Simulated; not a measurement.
# O on the W(110) surface

O atoms on one face of a W(110) slab of four planes, one for every nine atoms of the outermost plane. The atoms were relaxed with PBE. Deeper planes are drawn paler.

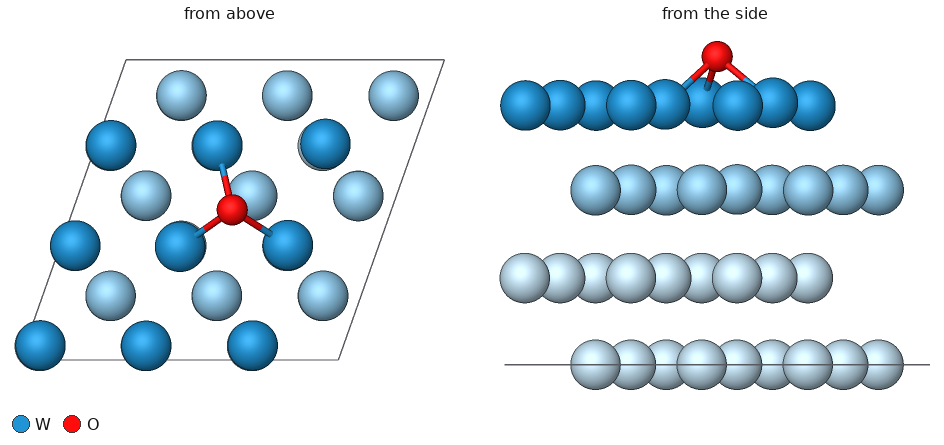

Each O sits in a hollow between three atoms, 1.24 Å above the outermost plane of W, with O–W distances of 2.06–2.08 Å. Whether another site would be lower in energy isn't told by this run.

Run time: 22 min on 4 threads of Arm Neoverse V1, shared host (relaxation of atoms, PBE, W36O, 37 atoms, k-mesh 4×4×1, cutoff 420 eV).
